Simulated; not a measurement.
# From PBE to G0W0: MoSi2N4/MoSi2N4 (MoSi2N4 type bilayer), part 2 of 3

How far does one-shot GW move the PBE gap of MoSi2N4/MoSi2N4 (MoSi2N4 type bilayer)?

PBE, then G0W0 on it, plane waves, PAW. Known limits of the many-body steps: not at the basis limit; coarse mesh for a sheet; no spin-orbit coupling.

So far: The structure; Relaxation.

## Step 3: Bands along the symmetry lines

Levels along a band path, at the cheap level, show where the edges lie and whether the meshes to come will hold them.

This step: DFT, PBE, plane waves, PAW; PAW set soft_1.

The cell differs from the one that the last finished run ended in (c 61.400 → 57.900 Å).

input.yaml

```yaml
crystal:
  lattice:
    - [2.8930144177, 0.0, 0.0]
    - [-1.4465072088, 2.5054239792, 0.0]
    - [0.0, 0.0, 57.9]
  atoms:
    - { symbol: Mo, position: [0.0, 0.0, 0.4104804936] }
    - { symbol: "N", position: [0.3333333333, 0.6666666667, 0.4319520247] }
    - { symbol: "N", position: [0.3333333333, 0.6666666667, 0.3890019749] }
    - { symbol: Si, position: [0.3333333333, 0.6666666667, 0.4619885964] }
    - { symbol: Si, position: [0.3333333333, 0.6666666667, 0.3589549054] }
    - { symbol: "N", position: [0.6666666667, 0.3333333333, 0.4707827309] }
    - { symbol: "N", position: [0.6666666667, 0.3333333333, 0.3501284131] }
    - { symbol: Mo, position: [0.0, 0.0, 0.5895195064] }
    - { symbol: "N", position: [0.3333333333, 0.6666666667, 0.6109980251] }
    - { symbol: "N", position: [0.3333333333, 0.6666666667, 0.5680479753] }
    - { symbol: Si, position: [0.3333333333, 0.6666666667, 0.6410450946] }
    - { symbol: Si, position: [0.3333333333, 0.6666666667, 0.5380114036] }
    - { symbol: "N", position: [0.6666666667, 0.3333333333, 0.6498715869] }
    - { symbol: "N", position: [0.6666666667, 0.3333333333, 0.5292172691] }
  periodic: [true, true, false]
kpoints:
  mp_grid: { grid: [9, 9, 1] }
  band_path:
    path:
      - [0, 0, 0]
      - [0.5, 0, 0]
      - [0.3333333333333, 0.3333333333333, 0]
      - [0, 0, 0]
    npoints: 10
hamiltonian:
  xc: pbe
  pseudopotentials: { kind: paw, paw: { folder: soft_1 } }
scf:
  occupations: { method: fermi_dirac, width: 0.02 }
  n_extra_bands: 8
output:
  eigenvalues: true
  forces: true
  stress: true
  write_density: true
  write_potential: true
  elf: true
  volumetric_format: npy
```

Launch:

```console
dft run input.yaml --threads 8 --pin off --max-ram 17510MiB --backend cpu --events-out ev --progress --plain --runs-dir out
```

Numbers of over 12 decimals in the logs are rounded to 6 here.

Log:

```text
[...]
Crystal: 14 atoms, lattice volume = 419.672 Å³
Basis set: ecut = 420 eV, 8173 PW (Γ), exchange–correlation on 40×40×800 points (8 copies of the dense FFT grid, shifted against one another)
Bands: 50, of which v1, the nominal top of the filled ones, is band 42 counted from 1 (41 counted from 0)
Symmetry: 12 space group operations
[...]
k-points: 12 of 81 (time reversal used)
[...]
SCF iter   1: F=—  HF=-15559.698977 eV  |F-HF|=—  |Δ(HF+E_count)|=         —  Δρ=1.21e-1  dr2=7.33e1  ethr=3.10e-3  ⟨swp⟩=14.4  Hψ=4712  notcnv=0
[...]
SCF iter  13: F=-15540.185089 eV  HF=-15540.185089 eV  |F-HF|=2.85e-8  |Δ(HF+E_count)|=   1.03e-8  Δρ=2.83e-6  dr2=3.62e-8  ethr=1.19e-10  ⟨swp⟩=31.7  Hψ=8446  notcnv=0
SCF 1 converged in 13 iterations: F = -15540.185089 eV  dr2 = 3.62e-8
[...]
NSCF: frozen V_eff on 31 k-points
[...]
SCF converged after 13 iterations
Free energy (F): -15540.185089 eV
[...]
Internal energy: -15540.185089 eV  (E = F + TS)
E sigma→0 (E₀):  -15540.185089 eV
Fermi energy:    -4.485355 eV
[...]
--- Forces (eV/Å), atoms counted from 1 ---
  atom   1  Mo    -0.00000000     0.00000000    -0.01101996
  atom   2  N      0.00000000     0.00000000     0.00348060
  atom   3  N      0.00000000     0.00000000    -0.00873308
  atom   4  Si     0.00000000     0.00000000     0.05051505
  atom   5  Si     0.00000000     0.00000000    -0.13406792
  atom   6  N     -0.00000000    -0.00000000     0.02657202
  atom   7  N     -0.00000000    -0.00000000    -0.06798545
  atom   8  Mo     0.00000000     0.00000000     0.01101996
  atom   9  N      0.00000000     0.00000000     0.00873308
  atom  10  N      0.00000000     0.00000000    -0.00348060
  atom  11  Si     0.00000000     0.00000000     0.13406792
  atom  12  Si     0.00000000     0.00000000    -0.05051505
  atom  13  N      0.00000000    -0.00000000     0.06798545
  atom  14  N     -0.00000000    -0.00000000    -0.02657202
  max |Σ_I F_I| component: 1.48e-15 eV/Å
--- 2D stress c σ (N/m, compression-positive) ---
        8.848320       0.000000       0.000000
        0.000000       8.848320       0.000000
        0.000000       0.000000       0.000000
  P = ½ c Tr σ = 8.8483 N/m
--- Band table (eV; the first three rows and the last of 12) ---
  k-point 0: bands = [... 38 lower, -7.8418, -7.5477, -5.4103, -5.3479, -2.5637, -2.5637, -2.5635, -2.5635, ... 4 higher]
  k-point 1: bands = [... 38 lower, -7.5775, -7.4201, -5.6465, -5.6189, -2.7592, -2.6997, -2.6048, -2.6045, ... 4 higher]
  k-point 2: bands = [... 38 lower, -7.7138, -7.5298, -6.3495, -6.3406, -2.6737, -2.6556, -2.6551, -2.6080, ... 4 higher]
  k-point 11: bands = [... 38 lower, -7.6624, -7.4934, -5.7115, -5.6882, -3.5959, -3.5959, -1.3030, -1.2687, ... 4 higher]
```

The job ended after 11 s (8 threads of Arm Neoverse V2, shared host; peak memory 1.5 GiB).

Numbers from this step:

| Property | Result |
| --- | --- |
| filled bands | 42 |
| gap | 1.752 eV |
| valence top at | Γ |
| conduction bottom at | K |
| least direct gap | 2.092 eV |
| cell height | 57.9 Å |
| thickness between outer atoms | 17.36 Å |
| ionisation potential (top face) | 5.348 eV |
| electron affinity (top face) | 3.596 eV |

The gap is indirect, with the least direct gap 0.34 eV higher.

The electronic bands at the labelled points (eV, zero at the top of the highest nominally filled band):

```csv
point,band 39,band 40,band 41,band 42,band 43,band 44,band 45,band 46
Γ,-2.49,-2.20,-0.06,0.00,2.78,2.78,2.78,2.78
M,-1.99,-1.84,-1.07,-1.03,2.32,2.45,2.81,2.94
K,-2.31,-2.15,-0.36,-0.34,1.75,1.75,4.04,4.08
Γ,-2.49,-2.20,-0.06,0.00,2.78,2.78,2.78,2.78
```

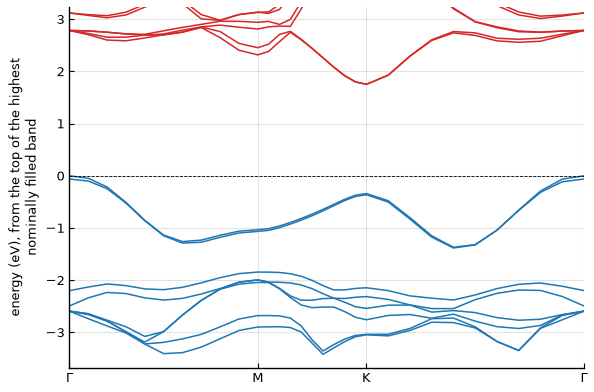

Electronic bands along the path; lines of filled and empty bands in two colours.

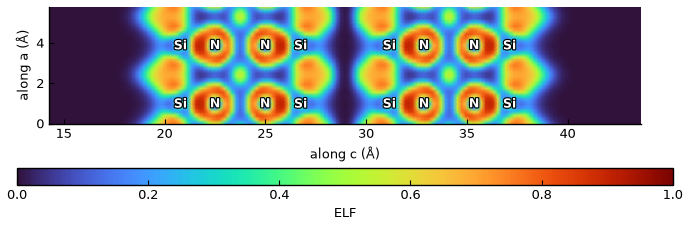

ELF in the ca plane at fractional y = 0.667, with atoms of N and Si within 0.2 Å of it. It is the smooth field of the valence electrons, not physical close to the nuclei. The far vacuum is left out of the map.

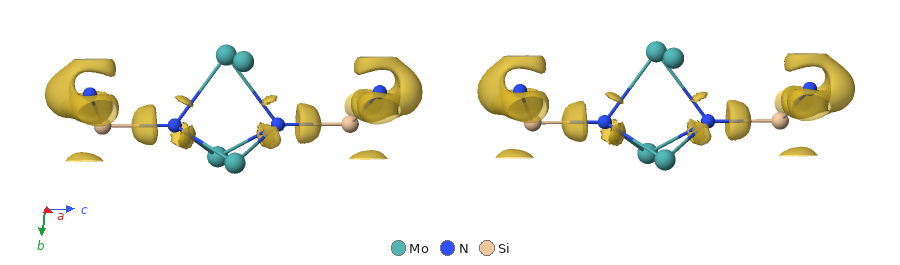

Surface of ELF = 0.82. Bonds to atoms that aren't drawn are left out.

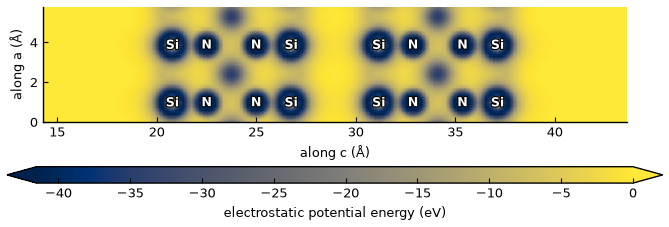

Electrostatic potential energy in the ca plane at fractional y = 0.667, with atoms of N and Si within 0.2 Å of it. With pseudopotentials it is smooth inside the atoms' cores, unlike the true potential. The far vacuum is left out of the map.

## Step 4: The quasiparticle correction

G0W0 replaces the xc potential by the self-energy, built once from these orbitals. Only a window of levels is corrected, while the sums run over the empty bands that the input names. This step takes PAW set soft_1 files.

This step: G0W0 on PBE, plane waves, PAW; PAW set soft_1.

Edit input.yaml of step 3 so:

```diff
@@ -22,10 +22,3 @@
 kpoints:
-  mp_grid: { grid: [9, 9, 1] }
-  band_path:
-    path:
-      - [0, 0, 0]
-      - [0.5, 0, 0]
-      - [0.3333333333333, 0.3333333333333, 0]
-      - [0, 0, 0]
-    npoints: 10
+  mp_grid: { grid: [6, 6, 1] }
 hamiltonian:
@@ -34,11 +27,9 @@
 scf:
-  occupations: { method: fermi_dirac, width: 0.02 }
-  n_extra_bands: 8
-output:
-  eigenvalues: true
-  forces: true
-  stress: true
-  write_density: true
-  write_potential: true
-  elf: true
-  volumetric_format: npy
+  occupations: { method: fixed }
+  convergence: { dr2_threshold: 1.0e-10 }
+gw:
+  n_empty_bands: 388
+  ecut_chi: 55.0
+  qp_bands: [v4, c4]
+  qp_kpoints: band_edges
+  screening: { model: contour_deformation }
```

Log:

```text
[...]
Crystal: 14 atoms, lattice volume = 419.672 Å³
Basis set: ecut = 420 eV, 8173 PW (Γ)
Bands: 56, of which v1, the nominal top of the filled ones, is band 42 counted from 1 (41 counted from 0)
Symmetry: 12 space group operations
[...]
k-points: 7 of 36 (time reversal used)
[...]
SCF iter   1: F=—  HF=-15559.690593 eV  |F-HF|=—  |Δ(HF+E_count)|=         —  Δρ=1.21e-1  dr2=7.32e1  ethr=3.10e-3  ⟨swp⟩=7.4  Hψ=2293  notcnv=0  defer=78
[...]
SCF iter  17: F=-15540.181558 eV  HF=-15540.181558 eV  |F-HF|=9.86e-10  |Δ(HF+E_count)|=   1.01e-9  Δρ=5.83e-8  dr2=2.63e-11  ethr=1.00e-12  ⟨swp⟩=2.7  Hψ=1072  notcnv=0
SCF 1 converged in 17 iterations: F = -15540.181558 eV  dr2 = 2.63e-11
[...]
G₀W₀ screening: q 1/7
[... further progress lines ...]
SCF converged after 17 iterations
Free energy (F): -15540.181558 eV
[...]
Internal energy: -15540.181558 eV  (E = F + TS)
E sigma→0 (E₀):  -15540.181558 eV
Fermi energy:    -5.350166 eV
[...]
--- Band table (eV; the first three rows and the last of 7) ---
  k-point 0: bands = [... 38 lower, -7.8428, -7.5486, -5.4126, -5.3502, -2.5647, -2.5647, -2.5644, -2.5644, ... 10 higher]
  k-point 1: bands = [... 38 lower, -7.6311, -7.4751, -5.9838, -5.9726, -2.7499, -2.6787, -2.6404, -2.6400, ... 10 higher]
  k-point 2: bands = [... 38 lower, -7.6453, -7.4304, -6.6413, -6.6037, -2.5350, -2.5344, -2.5213, -2.4666, ... 10 higher]
  k-point 6: bands = [... 38 lower, -7.6625, -7.4936, -5.7119, -5.6886, -3.5986, -3.5986, -1.3032, -1.2689, ... 10 higher]
  ° read free of the cell's end (the report's vacuum.weakly_bound_levels)
--- G₀W₀: contour deformation, 6 samples at zero and on the imaginary axis and 2 off it, 36 q-points, 388 empty bands' worth ---
  eigenvalues of the whole cell's RPA ε∞ on this k-mesh (on a slab, of 1 + 4πα/V) = 1.2646, 3.8048, 3.8048; static W/v taken at q = 0 is 0.356942
  bands read: the sum over 430 bands ends inside a degenerate multiplet in 1 slot, whose members it reads at an even weight; the widest, k=0: bands 430 to 431 (counted from 1) at 1/2 each
  gw.qp_kpoints: band_edges: 6 of 7 stored k-points solved, in 1 pass; an edge of the gap read off the rows below is read off those points alone
    valence top: of the k-points left out ik 4 came nearest to being solved in a further pass, in band 42 (counted from 1, as in the quasiparticle table): it holds the edge there only if its correction is more favourable than any solved in that band by at least 1.278 eV; those differ by 0.254 eV
    conduction bottom: of the k-points left out ik 4 came nearest to being solved in a further pass, in band 43 (counted from 1, as in the quasiparticle table): it holds the edge there only if its correction is more favourable than any solved in that band by at least 0.666 eV; those differ by 0.357 eV
    ik  band        ε_KS         Σx   Σc(E_QP)       V_xc       Z   E_QP_lin       E_QP  E_QP is
     0    39     -7.8428   -21.0723     3.6773   -17.1983  0.7594    -8.0404    -8.0396  root
     0    40     -7.5486   -21.4218     3.6860   -17.5916  0.7622    -7.6932    -7.6928  root
     0    41     -5.4126   -20.9615     1.3967   -19.8688  0.7611    -5.1098    -5.1086  root
     0    42     -5.3502   -21.1029     1.4401   -19.9830  0.7615    -5.0312    -5.0299  root
     0    43     -2.5647   -15.2346    -3.8079   -20.2126  0.7529    -1.3585    -1.3945  root
     0    44     -2.5647   -15.2346    -3.8079   -20.2126  0.7529    -1.3585    -1.3945  root
     0    45     -2.5644   -15.2358    -3.8077   -20.2138  0.7529    -1.3582    -1.3941  root
     0    46     -2.5644   -15.2358    -3.8077   -20.2138  0.7529    -1.3582    -1.3941  root
     1    39     -7.6311   -21.5502     3.6713   -17.8189  0.7578    -7.6913    -7.6912  root
     1    40     -7.4751   -21.6626     3.6836   -17.9065  0.7600    -7.5476    -7.5475  root
     1    41     -5.9838   -20.9183     1.6975   -19.4688  0.7560    -5.7367    -5.7358  root
     1    42     -5.9726   -20.9245     1.7038   -19.4695  0.7563    -5.7249    -5.7240  root
     1    43     -2.7499   -14.6078    -3.7903   -19.4695  0.7627    -1.6515    -1.6785  root
     1    44     -2.6787   -14.8710    -3.7866   -19.7616  0.7600    -1.5444    -1.5747  root
     1    45     -2.6404   -15.4767    -3.8888   -20.5293  0.7534    -1.4416    -1.4766  root
     1    46     -2.6400   -15.4781    -3.8887   -20.5307  0.7534    -1.4410    -1.4760  root
     2    39     -7.6453   -21.1786     3.6795   -17.2787  0.7576    -7.8666    -7.8656  root
     2    40     -7.4304   -21.4410     3.6645   -17.5943  0.7602    -7.6132    -7.6126  root
     2    41     -6.6413   -20.2686     1.8646   -18.5290  0.7541    -6.5165    -6.5162  root
     2    42     -6.6037   -20.3841     1.9202   -18.5899  0.7548    -6.4781    -6.4778  root
     2    43     -2.5350   -16.3007    -4.3392   -21.8203  0.7498    -1.3160    -1.3546  root
     2    44     -2.5344   -16.3029    -4.3392   -21.8227  0.7497    -1.3152    -1.3538  root
     2    45     -2.5213   -14.2552    -4.0721   -19.3965  0.7614    -1.4226    -1.4521  root
     2    46     -2.4666   -14.6542    -4.0767   -19.8288  0.7578    -1.3358    -1.3688  root
     3    39     -7.3438   -21.7507     3.4446   -18.4747  0.7510    -7.1757    -7.1751  root
     3    40     -7.1931   -21.5856     3.7319   -17.6355  0.7619    -7.4122    -7.4114  root
     3    41     -6.4144   -20.0779     1.7946   -18.3900  0.7618    -6.3079    -6.3077  root
     3    42     -6.3830   -20.1842     1.8520   -18.4401  0.7620    -6.2752    -6.2750  root
     3    43     -3.0318    -8.4734    -4.1520   -13.4486  0.8010    -2.1963    -2.2087  root
     3    44     -2.8948    -8.7231    -4.1974   -13.7932  0.7976    -2.0073    -2.0222  root
     3    45     -2.5370    -9.3148    -4.2186   -14.4745  0.7902    -1.5764    -1.5959  root
     3    46     -2.4083   -10.1253    -4.2985   -15.4073  0.7843    -1.4015    -1.4247  root
     5    39     -7.5899   -21.4258     3.7400   -17.4435  0.7568    -7.8333    -7.8321  root
     5    40     -7.4250   -21.6045     3.7349   -17.6496  0.7597    -7.6459    -7.6450  root
     5    41     -6.3318   -20.8479     1.7401   -19.3504  0.7567    -6.0902    -6.0893  root
     5    42     -6.3015   -20.9485     1.7960   -19.3959  0.7571    -6.0591    -6.0582  root
     5    43     -2.7967   -16.8616    -3.8416   -21.8455  0.7504    -1.6203    -1.6544  root
     5    44     -2.7875   -16.9205    -3.8417   -21.9094  0.7499    -1.6057    -1.6403  root
     5    45     -1.6618   -15.4839    -4.8492   -21.4874  0.7418    -0.4617    -0.5075  root
     5    46     -1.6478   -16.7634    -4.9204   -22.8740  0.7326    -0.4047    -0.4576  root
     6    39     -7.6625   -21.0114     3.4968   -17.1528  0.7578    -8.0273    -8.0244  root
     6    40     -7.4936   -21.1600     3.4493   -17.4092  0.7617    -7.7969    -7.7951  root
     6    41     -5.7119   -20.8800     1.2641   -19.9751  0.7617    -5.3543    -5.3527  root
     6    42     -5.6886   -20.9573     1.3132   -20.0058  0.7619    -5.3284    -5.3269  root
     6    43     -3.5986   -17.2280    -3.2416   -21.5659  0.7565    -2.4771    -2.5024  root
     6    44     -3.5986   -17.2280    -3.2416   -21.5659  0.7565    -2.4771    -2.5024  root
     6    45     -1.3032   -15.8953    -5.0264   -22.0581  0.7334    -0.1158    -0.1668  root
     6    46     -1.2689   -16.1717    -5.0611   -22.3836  0.7304    -0.0640    -0.1182  root
```

Wall time 3.4 min (8 threads); peak memory 7.7 GiB; 26 min of CPU time.

Numbers from this step:

```yaml
bands_summed: 430
plane_waves_in_the_screening_matrix: 389
q_points_in_the_mesh: 36
g0w0_gap_on_the_mesh: 2.528 eV
k_of_the_valence_top: 0, 0, 0
k_of_the_conduction_bottom: 0.3333, 0.3333, 0
starting_gap_on_the_mesh: 1.752 eV
z_at_the_valence_top: 0.7615
z_at_the_conduction_bottom: 0.7565
least_direct_g0w0_gap_on_the_computed_points: 2.824 eV
```

The gap on the mesh goes from 1.75 eV to 2.53 eV, a correction of +0.78 eV. Between the two edge states, bare exchange in place of the xc potential would open the gap by 5.46 eV, and correlation takes back 4.68 eV.

Limits: finite bands, cutoff and mesh; coarse mesh for a sheet; no spin-orbit coupling. v1 is the top filled band, c1 the lowest empty one. The levels before and after the correction (eV, zero at the valence-band top of each column):

```csv
,conduction bottom,valence top
Kohn-Sham,1.75,0.00
G0W0,2.53,0.00
```

```csv
,level,occupation,energy (eV)
Kohn-Sham,Γ v3,2,-2.198
Kohn-Sham,Γ v2,2,-0.062
Kohn-Sham,Γ v1,2,0.000
Kohn-Sham,Γ c1-c3,0,2.786
Kohn-Sham,(0.333 0.333 0) v3,2,-2.143
Kohn-Sham,(0.333 0.333 0) v2,2,-0.362
Kohn-Sham,(0.333 0.333 0) v1,2,-0.338
Kohn-Sham,(0.333 0.333 0) c1-c2,0,1.752
Kohn-Sham,(0.333 0.333 0) c3,0,4.047
G0W0,Γ v3,2,-2.663
G0W0,Γ v2,2,-0.079
G0W0,Γ v1,2,0.000
G0W0,Γ c1-c3,0,3.635
G0W0,(0.333 0.333 0) v3,2,-2.765
G0W0,(0.333 0.333 0) v2,2,-0.323
G0W0,(0.333 0.333 0) v1,2,-0.297
G0W0,(0.333 0.333 0) c1-c2,0,2.528
G0W0,(0.333 0.333 0) c3,0,4.863
```

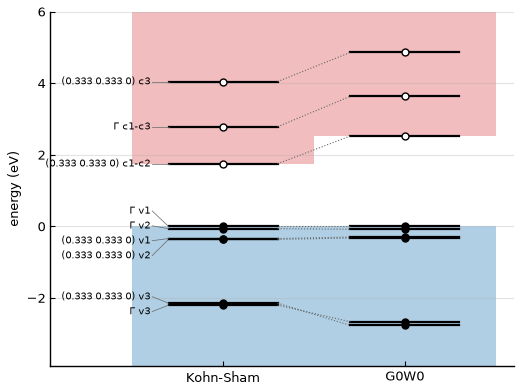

Levels before and after the correction. Shaded: valence and conduction bands. Filled marks are occupied levels, open marks empty ones.

The parts of the quasiparticle energy at the two band edges (eV; QP = start + Σx + Σc − Vxc):

```csv
run,edge,start,Σx,Σc,Vxc,Z,QP
G0W0,valence top,-5.35,-21.10,1.44,-19.98,0.76,-5.03
G0W0,conduction bottom,-3.60,-17.23,-3.24,-21.57,0.76,-2.50
```

(Continued in part 3 of 3.)

[Paths, hosts, dates, memory and timing lines, banners, echoed tables and standing remarks are left out of the program output.]

[Logs are printed without paths, hosts, clocks, repeated set-up lines and the standing remarks that a program may print on its own settings, such as how far it seeks lower states.]

[Runs of the session that timed out or met a known fault of the program may be left out.]

[Cells called generated may have been cut or substituted from an entry of the Crystallography Open Database or the Materials Project.]

[Hosts, paths, dates, database ids (printed as entryN), source tags and the programs' standing remarks are cut or masked in the printed files.]
